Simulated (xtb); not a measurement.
**Run report: BSbH4O (charge +1), energy and gradient calculation**

System: BSbH4O, charge +1, multiplicity 2.
Method: GFN2-xTB (xtb 6.7.1 later snapshot).

The geometry is that of the parent species in another charge or spin state. The geometry comes from this level: GFN2-xTB.

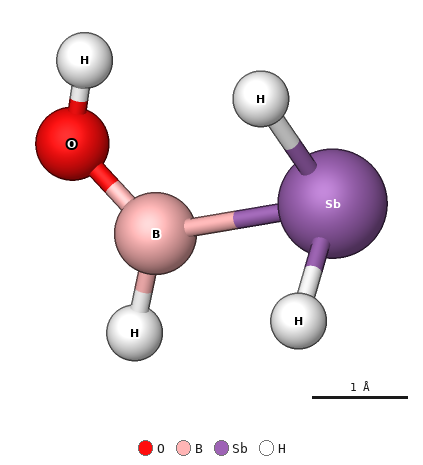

**Figure 1.** The structure as given in the input (ball-and-stick view, seen at a tilt). Sticks mark near contacts. Bond lengths as drawn: B–H 1.17 Å, B–O 1.32 Å, B–Sb 2.24 Å, H–O 0.96 Å and H–Sb 1.68 to 1.70 Å.

**The input (geom.xyz)**
```
7
BH4OSb
O     -1.39836    -0.74505    -0.61816
B     -0.08558    -0.64173    -0.61383
Sb     1.02987     1.17021     0.07108
H     -1.92596    -0.02568    -0.26556
H      0.49633    -1.55769    -1.05345
H     -0.08367     1.49154     1.31172
H      1.96736     0.30840     1.16820
```

**File .CHRG**
```
1
```

**File .UHF**
```
1
```

Machine: 1 thread of Arm Neoverse V1, 24 GiB of memory available, shared host.

Launched with:
```bash
xtb --gfn2 --json --grad -- geom.xyz > run.log
```

**Output**
```
* xtb version 6.7.1
   ID    Z sym.   atoms
    1    8 O      1
    2    5 B      2
    3   51 Sb     3
    4    1 H      4-7

           -------------------------------------------------
          |                Calculation Setup                |
           -------------------------------------------------

          program call               : xtb --gfn2 --json --grad -- geom.xyz
          coordinate file            : geom.xyz
          omp threads                :                     1

           -------------------------------------------------
          |                 G F N 2 - x T B                 |
           -------------------------------------------------

      * Hamiltonian:
        H0-scaling (s, p, d)           1.850000    2.230000    2.230000
        zeta-weighting                 0.500000
      * Dispersion:
        s8                             2.700000
        a1                             0.520000
        a2                             5.000000
        s9                             5.000000
      * Repulsion:
        kExp                           1.500000    1.000000
        rExp                           1.000000
      * Coulomb:
        alpha                          2.000000
        third order                    shell-resolved
        anisotropic                    true
        a3                             3.000000
        a5                             4.000000
        cn-shift                       1.200000
        cn-exp                         4.000000
        max-rad                        5.000000

          ...................................................
          :                      SETUP                      :
          :.................................................:
          :  # basis functions                  22          :
          :  # atomic orbitals                  21          :
          :  # shells                           11          :
          :  # electrons                        17          :
          :  max. iterations                   250          :
          :  Hamiltonian                  GFN2-xTB          :
          :  restarted?                      false          :
          :  GBSA solvation                  false          :
          :  PC potential                    false          :
          :  electronic temp.          300.0000000     K    :
          :  accuracy                    1.0000000          :
          :  -> integral cutoff          0.2500000E+02      :
          :  -> integral neglect         0.1000000E-07      :
          :  -> SCF convergence          0.1000000E-05 Eh   :
          :  -> wf. convergence          0.1000000E-03 e    :
          :  Broyden damping             0.4000000          :
          :  net charge                          1          :
          :  unpaired electrons                  1          :
          ...................................................

 iter      E             dE          RMSdq      gap      omega  full diag
   1     -8.9856888 -0.898569E+01  0.896E+00    3.53       0.0  T
   2     -9.0496054 -0.639166E-01  0.973E+00    2.26       1.0  T
   3     -9.1401702 -0.905648E-01  0.682E+00    3.14       1.0  T
   4     -9.0175368  0.122633E+00  0.614E+00    2.40       1.0  T
   5     -9.1448333 -0.127297E+00  0.156E+00    3.35       1.0  T
   6     -9.1443467  0.486623E-03  0.603E-01    3.47       1.0  T
   7     -9.1455137 -0.116709E-02  0.212E-01    3.37       1.0  T
   8     -9.1454018  0.111944E-03  0.143E-01    3.39       1.0  T
   9     -9.1455201 -0.118254E-03  0.638E-02    3.37       1.0  T
  10     -9.1455208 -0.751085E-06  0.199E-02    3.37       1.9  T
  11     -9.1455210 -0.230861E-06  0.450E-03    3.37       8.4  T
  12     -9.1455211 -0.862265E-07  0.926E-04    3.37      40.8  T
  13     -9.1455211 -0.733332E-09  0.298E-04    3.37     126.7  T

   *** convergence criteria satisfied after 13 iterations ***

         #    Occupation            Energy/Eh            Energy/eV
      -------------------------------------------------------------
         1        2.0000           -1.0855830             -29.5402
       ...           ...                  ...                  ...
         3        2.0000           -0.8263256             -22.4855
         4        2.0000           -0.7501790             -20.4134
         5        2.0000           -0.7356280             -20.0175
         6        2.0000           -0.6933837             -18.8679
         7        2.0000           -0.6436801             -17.5154
         8        2.0000           -0.6244578             -16.9924
         9        1.0000           -0.5837468             -15.8846 (HOMO)
        10                         -0.4599870             -12.5169 (LUMO)
        11                         -0.4342649             -11.8169
        12                         -0.3877869             -10.5522
        13                         -0.2727545              -7.4220
        14                         -0.2393325              -6.5126
       ...                                ...                  ...
        21                          0.3873846              10.5413
      -------------------------------------------------------------
                  HL-Gap            0.1237599 Eh            3.3677 eV
             Fermi-level           -0.5629846 Eh          -15.3196 eV

 SCC (total)                   0 d,  0 h,  0 min,  0.003 sec
 SCC setup                      ...        0 min,  0.000 sec (  1.789%)
 Dispersion                     ...        0 min,  0.000 sec (  0.676%)
 classical contributions        ...        0 min,  0.000 sec (  0.201%)
 integral evaluation            ...        0 min,  0.000 sec ( 13.733%)
 iterations                     ...        0 min,  0.002 sec ( 61.471%)
 molecular gradient             ...        0 min,  0.001 sec ( 19.239%)
 printout                       ...        0 min,  0.000 sec (  2.518%)

         :::::::::::::::::::::::::::::::::::::::::::::::::::::
         ::                     SUMMARY                     ::
         :::::::::::::::::::::::::::::::::::::::::::::::::::::
         :: total energy              -9.088556049210 Eh    ::
         :: gradient norm              0.083526149258 Eh/a0 ::
         :: HOMO-LUMO gap              3.367677389729 eV    ::
         ::.................................................::
         :: SCC energy                -9.145520319432 Eh    ::
         :: -> isotropic ES            0.145646472164 Eh    ::
         :: -> anisotropic ES         -0.000757902231 Eh    ::
         :: -> anisotropic XC         -0.001241253908 Eh    ::
         :: -> dispersion             -0.002510278192 Eh    ::
         :: repulsion energy           0.056964270222 Eh    ::
         :: add. restraining           0.000000000000 Eh    ::
         :: total charge               1.000000000000 e     ::
         :::::::::::::::::::::::::::::::::::::::::::::::::::::

           -------------------------------------------------
          |                Property Printout                |
           -------------------------------------------------

    * Orbital Energies and Occupations

         #    Occupation            Energy/Eh            Energy/eV
      -------------------------------------------------------------
         1        2.0000           -1.0855830             -29.5402
         2        2.0000           -0.9229847             -25.1157
         3        2.0000           -0.8263256             -22.4855
         4        2.0000           -0.7501790             -20.4134
         5        2.0000           -0.7356280             -20.0175
         6        2.0000           -0.6933837             -18.8679
         7        2.0000           -0.6436801             -17.5154
         8        2.0000           -0.6244578             -16.9924
         9        1.0000           -0.5837468             -15.8846 (HOMO)
        10                         -0.4599870             -12.5169 (LUMO)
        11                         -0.4342649             -11.8169
        12                         -0.3877869             -10.5522
        13                         -0.2727545              -7.4220
        14                         -0.2393325              -6.5126
        15                         -0.2006963              -5.4612
        16                         -0.0969708              -2.6387
        17                         -0.0294453              -0.8012
        18                          0.1391549               3.7866
        19                          0.2992854               8.1440
        20                          0.3464713               9.4280
        21                          0.3873846              10.5413
      -------------------------------------------------------------
                  HL-Gap            0.1237599 Eh            3.3677 eV
             Fermi-level           -0.5629846 Eh          -15.3196 eV

     #   Z          covCN         q      C6AA      α(0)
     1   8          1.596    -0.288    18.829     5.856
     2   5          2.675     0.324    16.818     6.895
     3  51          2.834     0.455   352.903    35.767
     4   1          0.806     0.368     0.548     1.163
     5   1          0.939     0.045     2.379     2.411
     6   1          0.940     0.032     2.556     2.500
     7   1          0.944     0.063     2.156     2.295

 Mol. C6AA /au·bohr⁶  :       1047.019741
 Mol. C8AA /au·bohr⁸  :      66265.218296
 Mol. α(0) /au        :         56.886858

Wiberg/Mayer (AO) data.
largest (>0.10) Wiberg bond orders for each atom

 ---------------------------------------------------------------------------
     #   Z sym  total        # sym  WBO       # sym  WBO       # sym  WBO
 ---------------------------------------------------------------------------
     1   8      2.475 --     2      1.600     4      0.830
     2   5      3.252 --     1      1.600     5      0.960     3      0.565
     3  51      2.423 --     6      0.908     7      0.896     2      0.565
     4   1      0.865 --     1      0.830
     5   1      0.997 --     2      0.960
     6   1      0.999 --     3      0.908
     7   1      0.996 --     3      0.896
 ---------------------------------------------------------------------------

Topologies differ in total number of bonds
Writing topology from bond orders to xtbtopo.mol

molecular dipole:
                 x           y           z       tot (Debye)
 q only:        0.529       0.995      -0.034
   full:        0.478       1.338      -0.211       3.651
molecular quadrupole (traceless):
                xx          xy          yy          xz          yz          zz
 q only:        3.697       1.523      -0.370       0.581       1.045      -3.327
  q+dip:        4.649       0.394      -1.109      -1.136      -1.238      -3.540
   full:        4.179       1.582      -0.111      -0.409      -0.680      -4.067

           -------------------------------------------------
          | TOTAL ENERGY               -9.088556049210 Eh   |
          | GRADIENT NORM               0.083526149258 Eh/α |
          | HOMO-LUMO GAP               3.367677389729 eV   |
           -------------------------------------------------

------------------------------------------------------------------------
------------------------------------------------------------------------
 total:
 *  cpu-time:     0 d,  0 h,  0 min,  0.011 sec
 * ratio c/w:     1.000 speedup
 SCF:
 *  cpu-time:     0 d,  0 h,  0 min,  0.003 sec
 * ratio c/w:     0.999 speedup
```

**Standard error**
```
normal termination of xtb
```

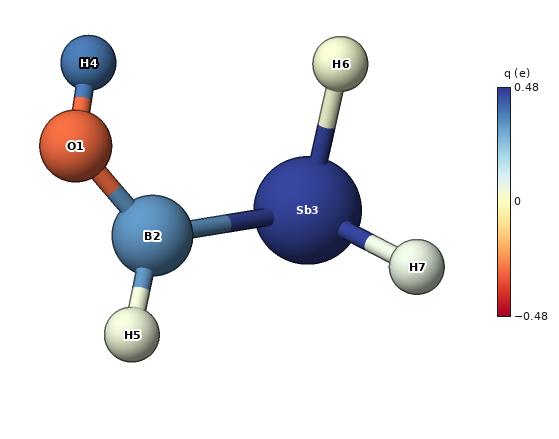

**Figure 2.** Mulliken charges, as the colour of each atom (ball-and-stick view, seen at a tilt; atoms are numbered from 1 in the order of the input). By element: O −0.29, B +0.32, Sb +0.46 and H +0.03 to +0.37 e.

**Key numbers**

```csv
quantity,value
outcome,converged
electrons treated,17
total energy,−9.088556 hartree
dispersion energy,−0.002510 hartree
basis functions,22
largest force,3.218 eV/Å
peak memory,0.073 GiB
```

**Notes**

The record of the run, not the program, notes: no spin polarisation: high-spin states lie too high.
